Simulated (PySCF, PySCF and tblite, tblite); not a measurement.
# C₇H₆Se: a path driven as rotation about a bond, and NMR exchange

How fast is rotation about a bond in C₇H₆Se (`[Se]=Cc1ccccc1`), and when do the exchanging lines merge?

Programs: PySCF 2.14.0 with density-fitted response routines of our own, and tblite 0.8.0. All values are computed, except where a source is named. Atoms count from 0 throughout.

### 1 The starting structure

14 atoms, charge 0, multiplicity 1; geometry from: force field or distance geometry start.

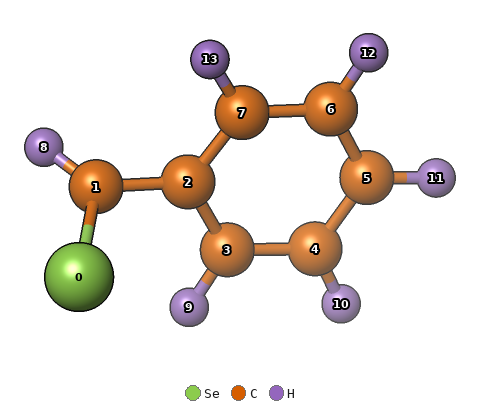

The starting geometry (selenium green, carbon orange, hydrogen purple), atoms numbered.

### 2 GFN2-xTB relaxation, start minimum

The job: settings as JSON, then the geometry in Å.

```
{"job": {"xc": "GFN2-xTB", "basis": "xTB", "kind": "relax"}, "charge": 0, "multiplicity": 1}
Se     2.930600     0.596100     1.693200
C      2.314500    -0.031500    -0.051200
C      0.885500    -0.060800    -0.053500
C      0.163000     1.143800    -0.106300
C     -1.205100     1.176200    -0.106600
C     -1.912500    -0.015000    -0.091500
C     -1.241200    -1.219500    -0.051800
C      0.142100    -1.221900    -0.028500
H      2.968500    -0.322700    -0.842400
H      0.676200     2.104900    -0.114400
H     -1.700300     2.146900    -0.148000
H     -2.997300     0.034800    -0.100600
H     -1.749400    -2.175800    -0.017200
H      0.724700    -2.156000    -0.003300
```

Command:

```sh
$ OMP_NUM_THREADS=1 python ens_run.py task.json out
```

The driver reads the study from task.json and runs its stages one after another.

Standard output:

```text
step      E/eV     max force
  0    -575.47431    4.008
  1    -575.80631    2.071
  2    -575.91026    2.133
  3    -575.96532    0.784
  4    -575.99046    0.518
  5    -576.02374    0.428
  6    -576.03363    0.372
  7    -576.04808    0.230
  8    -576.05442    0.278
  9    -576.06233    0.259
 10    -576.06753    0.192
 11    -576.07235    0.154
 12    -576.07712    0.184
 13    -576.08382    0.237
 14    -576.09265    0.271
 15    -576.10221    0.248
 16    -576.11142    0.261
 17    -576.12291    0.342
 18    -576.13775    0.375
 19    -576.15295    0.324
 20    -576.16522    0.293
 21    -576.17564    0.269
 22    -576.18648    0.301
 23    -576.20085    0.354
 24    -576.18583    0.939
 25    -576.22790    0.525
 26    -576.24049    0.310
 27    -576.25947    0.494
 28    -576.27009    0.221
 29    -576.28019    0.213
 30    -576.29608    0.229
 31    -576.30614    0.229
 32    -576.31879    0.200
 33    -576.32709    0.155
 34    -576.33251    0.182
 35    -576.33626    0.239
 36    -576.34127    0.187
 37    -576.34722    0.220
 38    -576.35304    0.177
 39    -576.35618    0.144
 40    -576.35905    0.136
 41    -576.36125    0.123
 42    -576.36318    0.112
 43    -576.36455    0.103
 44    -576.36561    0.116
 45    -576.36635    0.076
 46    -576.36705    0.074
 47    -576.36747    0.075
 48    -576.36800    0.059
 49    -576.36834    0.042
 50    -576.36864    0.035
 51    -576.36886    0.033
 52    -576.36903    0.030
 53    -576.36916    0.025
 54    -576.36928    0.026
 55    -576.36941    0.030
 56    -576.36952    0.027
 57    -576.36959    0.017
 58    -576.36962    0.016
 59    -576.36964    0.015
 60    -576.36967    0.012
 61    -576.36971    0.014
 62    -576.36974    0.015
 63    -576.36976    0.012
 64    -576.36977    0.008
 65    -576.36978    0.008
 66    -576.36979    0.007
 67    -576.36979    0.007
 68    -576.36980    0.006
 69    -576.36981    0.007
 70    -576.36981    0.007
 71    -576.36982    0.007
 72    -576.36983    0.009
 73    -576.36984    0.009
 74    -576.36985    0.006
 75    -576.36986    0.005
 76    -576.36986    0.005
 77    -576.36986    0.003
 78    -576.36987    0.002
```

Gain 0.896 eV; displacement 0.56 Å root mean square.

### 3 Relaxed scan, rotation

The job: settings as JSON, then the geometry in Å.

```
{"job": {"xc": "GFN2-xTB", "basis": "xTB", "coordinate": [["t", [3, 2, 1, 0], 0.25], ["t", [3, 2, 1, 8], 0.25], ["t", [7, 2, 1, 0], 0.25], ["t", [7, 2, 1, 8], 0.25]], "kind": "drive"}, "charge": 0, "multiplicity": 1}
Se     3.377300     1.296459     0.456160
C      2.281203    -0.070704     0.216799
C      0.857089    -0.025313     0.080507
C      0.141214     1.178356     0.126460
C     -1.229981     1.185544    -0.007972
C     -1.918315    -0.005811    -0.191296
C     -1.225621    -1.207070    -0.239505
C      0.146956    -1.221219    -0.105410
H      2.722880    -1.062802     0.165357
H      0.685268     2.100499     0.269146
H     -1.770401     2.119651     0.029305
H     -2.992899     0.001769    -0.296712
H     -1.762259    -2.133277    -0.382421
H      0.686890    -2.156555    -0.142585
```

Standard output:

```text
point  coordinate     E/eV
  0    104.700     -576.35331
  1    119.400     -576.30497
  2    134.200     -576.22872
  3    149.200     -576.13916
  4    164.500     -576.06605
  5    179.900     -576.03763
  6    195.400     -576.06602
  7    210.700     -576.13944
  8    225.700     -576.22899
  9    240.500     -576.30537
 10    255.200     -576.35275
 11    269.900     -576.36930
```

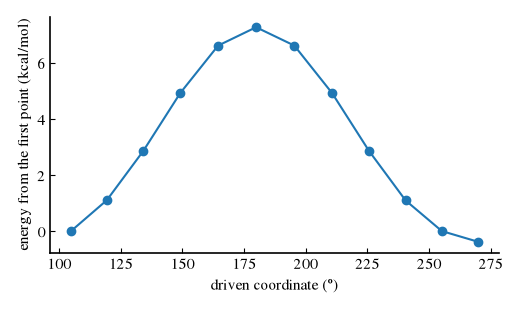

Energy along the scan.

### 4 Nudged elastic band, leg 1

The job, as its differences from that of step 3:

```diff
@@ -1,2 +1,2 @@
-{"job": {"xc": "GFN2-xTB", "basis": "xTB", "coordinate": [["t", [3, 2, 1, 0], 0.25], ["t", [3, 2, 1, 8], 0.25], ["t", [7, 2, 1, 0], 0.25], ["t", [7, 2, 1, 8], 0.25]], "kind": "drive"}, "charge": 0, "multiplicity": 1}
+{"job": {"xc": "GFN2-xTB", "basis": "xTB", "kind": "neb"}, "charge": 0, "multiplicity": 1}
 Se     3.377300     1.296459     0.456160
```

Standard output:

```text
image   E - E0 / eV
  0       0.0000
  1       0.0662
  2       0.2386
  3       0.3317
  4       0.2124
  5       0.0480
  6       0.0000
```

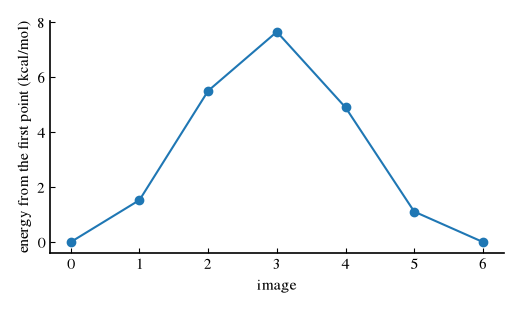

Energy along the band.

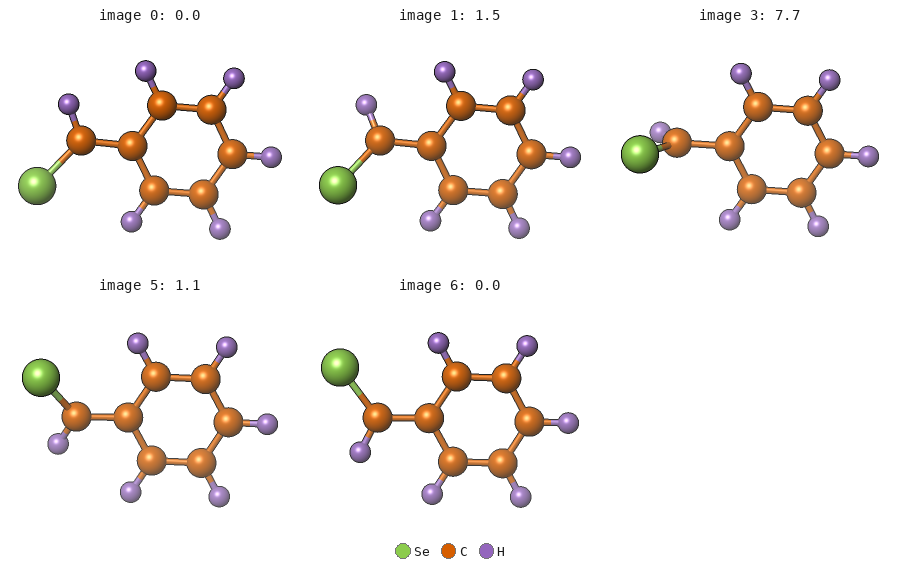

Images along the band, with energies in kcal/mol.

### 5 Saddle search, leg 1

The job: settings as JSON, then the geometry in Å.

```
{"job": {"xc": "GFN2-xTB", "basis": "xTB", "kind": "saddle"}, "charge": 0, "multiplicity": 1}
Se     3.247650     0.103954     1.577692
C      2.312657     0.030845     0.094482
C      0.851030     0.002918     0.018687
C      0.140191     1.193384    -0.105643
C     -1.240050     1.176205    -0.184310
C     -1.925748    -0.025941    -0.141639
C     -1.224730    -1.213426    -0.017944
C      0.156145    -1.202097     0.062500
H      2.837563     0.016169    -0.859039
H      0.679507     2.128747    -0.141222
H     -1.780326     2.106766    -0.279303
H     -3.003683    -0.036929    -0.201619
H     -1.755864    -2.153847     0.013037
H      0.705659    -2.126748     0.164320
```

Standard output:

```text
step      E/eV     max force
  0    -576.03813   0.0355
  1    -576.03814   0.0300
  2    -576.03816   0.0010
lowest wavenumbers (cm-1): -121.8 90.8 216.1 236.2 359.9 432.6
```

Point group Cs; 1 imaginary mode, 122i cm⁻¹, carried by C1, H8, Se0, C3. Steps downhill from it reached both ends.

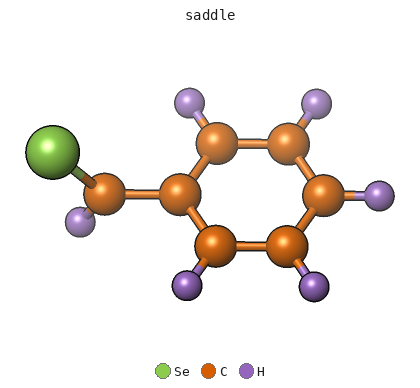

The saddle point.

### 6 Shieldings, start: B3LYP/pcSseg-1 in cyclohexane

The job: settings as JSON, then the geometry in Å.

```
{"job": {"kind": "nmr", "xc": "B3LYP", "basis": "pcSseg-1", "solvent": "cyclohexane", "pop": false}, "charge": 0, "multiplicity": 1}
Se     3.377300     1.296459     0.456160
C      2.281203    -0.070704     0.216799
C      0.857089    -0.025313     0.080507
C      0.141214     1.178356     0.126460
C     -1.229981     1.185544    -0.007972
C     -1.918315    -0.005811    -0.191296
C     -1.225621    -1.207070    -0.239505
C      0.146956    -1.221219    -0.105410
H      2.722880    -1.062802     0.165357
H      0.685268     2.100499     0.269146
H     -1.770401     2.119651     0.029305
H     -2.992899     0.001769    -0.296712
H     -1.762259    -2.133277    -0.382421
H      0.686890    -2.156555    -0.142585
```

Standard output:

```text
coarse grid: 58424 points
cycle   1  E = -2671.6110983333  dE =  3.005e-01  |g| = 7.358e-01  |ddm| = 4.054e+00
cycle   2  E = -2671.6133174271  dE = -2.219e-03  |g| = 4.871e-01  |ddm| = 9.248e-01
cycle   3  E = -2671.6416024334  dE = -2.829e-02  |g| = 1.884e-01  |ddm| = 5.451e-01
cycle   4  E = -2671.6502770689  dE = -8.675e-03  |g| = 6.606e-02  |ddm| = 2.410e-01
cycle   5  E = -2671.6511649348  dE = -8.879e-04  |g| = 2.695e-02  |ddm| = 9.257e-02
cycle   6  E = -2671.6513981389  dE = -2.332e-04  |g| = 5.014e-03  |ddm| = 4.255e-02
cycle   7  E = -2671.6514048596  dE = -6.721e-06  |g| = 1.589e-03  |ddm| = 6.937e-03
final grid: 123768 points
cycle   8  E = -2671.6514113913  dE =  1.001e-06  |g| = 2.549e-03  |ddm| = 4.931e-03
cycle   9  E = -2671.6514080139  dE =  3.377e-06  |g| = 4.354e-03  |ddm| = 5.962e-03
cycle  10  E = -2671.6514130492  dE = -5.035e-06  |g| = 2.913e-04  |ddm| = 3.920e-03
cycle  11  E = -2671.6514130726  dE = -2.338e-08  |g| = 3.824e-05  |ddm| = 3.048e-04
cycle  12  E = -2671.6514130728  dE = -2.610e-10  |g| = 2.231e-05  |ddm| = 6.569e-05
converged SCF energy = -2671.6514130728

GIAO shielding tensors (ppm)
atom      isotropic    diamagn.    paramagn.     s11        s22        s33       span
  0 Se    -719.635    2998.561   -3718.195  -4220.194   -113.604   2174.893   6395.087
  1 C      -91.440     248.899    -340.339   -283.764   -117.920    127.366    411.130
  2 C       34.110     257.778    -223.668    -51.263    -15.180    168.774    220.036
  3 C       48.905     250.410    -201.505    -71.745     42.463    175.997    247.742
  4 C       46.540     253.133    -206.594    -65.468     33.093    171.994    237.462
  5 C       39.215     253.386    -214.171    -79.823     27.098    170.369    250.191
  6 C       46.819     253.119    -206.300    -64.924     34.074    171.308    236.232
  7 C       39.610     251.660    -212.050    -43.536      7.644    154.722    198.258
  8 H       19.489      29.680     -10.192     11.926     17.917     28.624     16.698
  9 H       22.876      31.344      -8.468     16.848     23.742     28.038     11.189
 10 H       24.099      30.184      -6.085     20.657     24.032     27.609      6.953
 11 H       23.972      29.995      -6.022     21.146     23.442     27.328      6.182
 12 H       24.050      30.238      -6.188     21.023     24.135     26.991      5.969
 13 H       24.186      32.488      -8.302     21.033     23.958     27.567      6.534
```

It took 37 s on 1 thread of Intel Xeon Platinum 8259CL at 2.50GHz, shared host; peak memory 0.93 GiB.

This run: HOMO -5.89 eV, LUMO -2.97 eV; dipole 3.74 D.

### 7 Shieldings, saddle of leg 1: B3LYP/pcSseg-1 in cyclohexane

The job: settings as JSON, then the geometry in Å.

```
{"job": {"kind": "nmr", "xc": "B3LYP", "basis": "pcSseg-1", "solvent": "cyclohexane", "pop": false}, "charge": 0, "multiplicity": 1}
Se     3.233322     0.133106     1.579507
C      2.311825     0.024997     0.090405
C      0.850924     0.007645     0.010693
C      0.139085     1.197762    -0.104272
C     -1.241436     1.178011    -0.181280
C     -1.924977    -0.025354    -0.142209
C     -1.221764    -1.211948    -0.022510
C      0.158821    -1.198732     0.054762
H      2.843785    -0.034352    -0.857206
H      0.675420     2.135326    -0.127805
H     -1.783806     2.107714    -0.268806
H     -3.002937    -0.038096    -0.200469
H     -1.748732    -2.153815     0.014402
H      0.710472    -2.122262     0.154788
```

Standard output:

```text
coarse grid: 58424 points
cycle   1  E = -2671.5883207353  dE =  3.159e-01  |g| = 7.601e-01  |ddm| = 3.990e+00
cycle   2  E = -2671.5800653092  dE =  8.255e-03  |g| = 5.593e-01  |ddm| = 1.037e+00
cycle   3  E = -2671.6213679835  dE = -4.130e-02  |g| = 2.304e-01  |ddm| = 6.547e-01
cycle   4  E = -2671.6322519069  dE = -1.088e-02  |g| = 1.195e-01  |ddm| = 3.004e-01
cycle   5  E = -2671.6359053158  dE = -3.653e-03  |g| = 1.851e-02  |ddm| = 1.414e-01
cycle   6  E = -2671.6360106487  dE = -1.053e-04  |g| = 4.913e-03  |ddm| = 2.708e-02
cycle   7  E = -2671.6360165509  dE = -5.902e-06  |g| = 1.597e-03  |ddm| = 5.333e-03
final grid: 123768 points
cycle   8  E = -2671.6360346010  dE =  1.571e-06  |g| = 2.856e-03  |ddm| = 5.215e-03
cycle   9  E = -2671.6360271565  dE =  7.444e-06  |g| = 5.841e-03  |ddm| = 8.585e-03
cycle  10  E = -2671.6360366995  dE = -9.543e-06  |g| = 8.675e-04  |ddm| = 6.089e-03
cycle  11  E = -2671.6360368922  dE = -1.927e-07  |g| = 9.063e-05  |ddm| = 8.188e-04
cycle  12  E = -2671.6360368947  dE = -2.504e-09  |g| = 1.460e-05  |ddm| = 1.114e-04
cycle  13  E = -2671.6360368948  dE = -3.365e-11  |g| = 1.736e-06  |ddm| = 1.321e-05
converged SCF energy = -2671.6360368948

GIAO shielding tensors (ppm)
atom      isotropic    diamagn.    paramagn.     s11        s22        s33       span
  0 Se   -1263.832    2998.807   -4262.639  -5183.255   -527.959   1919.717   7102.972
  1 C     -128.785     254.066    -382.851   -334.752   -195.443    143.839    478.591
  2 C       19.872     261.815    -241.943    -67.996      3.578    124.035    192.031
  3 C       53.308     249.521    -196.214    -49.554     38.457    171.019    220.574
  4 C       47.988     253.413    -205.425    -64.480     33.508    174.936    239.415
  5 C       48.470     253.147    -204.678    -64.051     34.025    175.435    239.487
  6 C       47.990     253.412    -205.421    -64.469     33.502    174.938    239.408
  7 C       53.325     249.519    -196.194    -49.519     38.436    171.059    220.578
  8 H       17.694      27.811     -10.117      9.994     19.772     23.316     13.322
  9 H       24.608      31.892      -7.284     21.573     23.838     28.413      6.840
 10 H       24.169      30.325      -6.157     21.130     24.464     26.912      5.782
 11 H       24.261      30.182      -5.921     21.275     24.608     26.900      5.625
 12 H       24.169      30.325      -6.156     21.130     24.465     26.911      5.781
 13 H       24.608      31.890      -7.283     21.571     23.841     28.411      6.840
```

Wall time 38 s (1 thread of Intel Xeon Platinum 8259CL at 2.50GHz, shared host); peak memory 0.93 GiB.

Key values: HOMO -6.06 eV, LUMO -2.78 eV; dipole 2.13 D.

### 8 The path in numbers

The job: settings as JSON, then the geometry in Å.

```
{"job": {"smiles": "[Se]=Cc1ccccc1", "charge": 0, "mult": 1, "motion": "rotation", "what": "aryl carbonyl or vinyl", "atoms": [2, 1], "drives": [{"terms": [["t", [3, 2, 1, 0], 0.25], ["t", [3, 2, 1, 8], 0.25], ["t", [7, 2, 1, 0], 0.25], ["t", [7, 2, 1, 8], 0.25]], "by": 180, "n": 12}], "study": "path", "level": {"kind": "nmr", "xc": "B3LYP", "basis": "pcSseg-1", "solvent": "cyclohexane"}, "fields": [100, 200, 300], "first": 0, "seed": 944, "kind": "path"}, "charge": 0, "multiplicity": 1}
Se     3.377300     1.296459     0.456160
C      2.281203    -0.070704     0.216799
C      0.857089    -0.025313     0.080507
C      0.141214     1.178356     0.126460
C     -1.229981     1.185544    -0.007972
C     -1.918315    -0.005811    -0.191296
C     -1.225621    -1.207070    -0.239505
C      0.146956    -1.221219    -0.105410
H      2.722880    -1.062802     0.165357
H      0.685268     2.100499     0.269146
H     -1.770401     2.119651     0.029305
H     -2.992899     0.001769    -0.296712
H     -1.762259    -2.133277    -0.382421
H      0.686890    -2.156555    -0.142585
```

Standard output:

```text
stationary points (kcal/mol above the start)
  n  kind          group   xTB      DFT    lowest mode
  0  minimum      Cs       0.00     0.00      67.2
  1  saddle       Cs       7.65     9.77    -121.8
  2  minimum      Cs       0.00     0.00      67.5

GFN2-xTB energies: T/K, barrier G, reaction G (kcal/mol), k forward, k back (1/s)
 150.00     7.26    -0.00        164        163
 200.00     7.33    -0.00   8.14e+04   8.12e+04
 250.00     7.41    -0.00   3.45e+06   3.44e+06
 298.15     7.50    -0.00   3.93e+07   3.93e+07
 350.00     7.61    -0.00   2.58e+08   2.58e+08
 400.00     7.72    -0.00      1e+09      1e+09
 500.00     7.98    -0.00    6.8e+09    6.8e+09

B3LYP/pcSseg-1 + D3(BJ), IEF-PCM cyclohexane energies: T/K, barrier G, reaction G (kcal/mol), k forward, k back (1/s)
 150.00     9.38    -0.00      0.135      0.135
 200.00     9.45    -0.00        396        395
 250.00     9.53    -0.00   4.87e+04   4.86e+04
 298.15     9.62    -0.00    1.1e+06    1.1e+06
 350.00     9.73    -0.00   1.23e+07   1.23e+07
 400.00     9.84    -0.00      7e+07      7e+07
 500.00    10.09    -0.00   8.09e+08   8.08e+08
```

Barriers by level (kcal/mol; entropies in cal/(mol K)). Zero-point and thermal terms come from xTB in every row. ΔG‡ leaves symmetry out; the rate counts equivalent paths (a factor of 2); effective ΔG‡, where given, is the barrier that would give that rate by Eyring's equation alone:

```tsv
level	ΔE‡	with zero-point	ΔH‡	ΔS‡	ΔG‡ (298 K)	ΔE of reaction	k at 298 K (1/s)	effective ΔG‡
GFN2-xTB	7.65	7.17	6.79	-2.4	7.50	0.00	3.9e+07	7.09
B3LYP/pcSseg-1 + D3(BJ), IEF-PCM cyclohexane	9.77	9.28	8.91	-2.4	9.62	0.00	1.1e+06	9.21
```

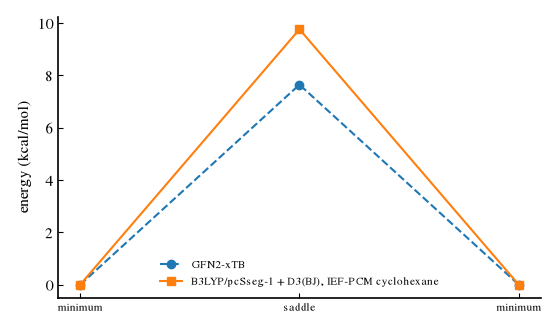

The xTB stationary points, at both levels.

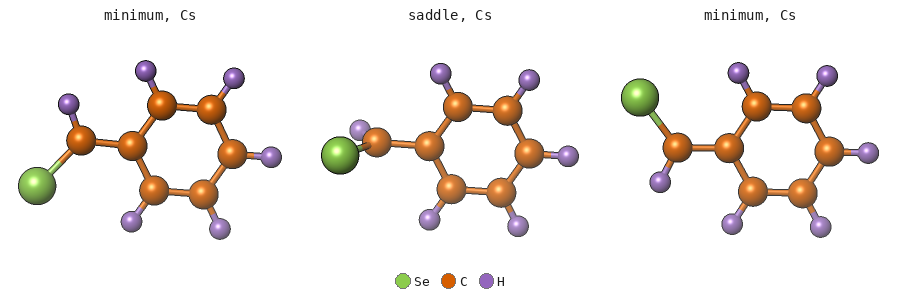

The stationary points in order.

Sites that the driver pairs across this motion, and where their lines would merge (no couplings; faster rotations or exchange between molecules can average them sooner):

```tsv
nucleus	sites: shielding (ppm)	proton frequency (MHz)	spread (Hz)	coalescence (K)	lines at 298 K
¹³C	C3: 48.9; C7: 39.6	100	234	202	1
¹³C	C3: 48.9; C7: 39.6	200	468	208	1
¹³C	C3: 48.9; C7: 39.6	300	701	212	1
¹H	H9: 22.88; H13: 24.19	100	131	198	1
¹H	H9: 22.88; H13: 24.19	200	262	203	1
¹H	H9: 22.88; H13: 24.19	300	393	207	1
¹H	H10: 24.10; H12: 24.05	100	5	173	1
¹H	H10: 24.10; H12: 24.05	200	10	178	1
¹H	H10: 24.10; H12: 24.05	300	15	181	1
```

### 9 Summary of results

```
                                              quantity                              value
barrier (B3LYP/pcSseg-1 + D3(BJ), IEF-PCM cyclohexane)   ΔE‡ 9.8, ΔG‡(298 K) 9.6 kcal/mol
                                    barrier (GFN2-xTB)                   ΔE‡ 7.7 kcal/mol
                                         rate at 298 K                        1.1e+06 s⁻¹
                                       end of the path  the start, renumbered or mirrored
                                 coalescence of ¹³C C3                   212 K at 300 MHz
```

In words: DFT puts the top 9.8 kcal/mol above the start (xTB: 7.7); the rate from the DFT barrier is 1.1e+06 s⁻¹ at 298 K. An error of 1.4 kcal/mol changes that rate tenfold. The ¹³C lines of C3 and its partners, 701 Hz apart at 300 MHz, merge at 212 K, so by this path alone the exchange at 298 K is fast for them; other paths were not followed.
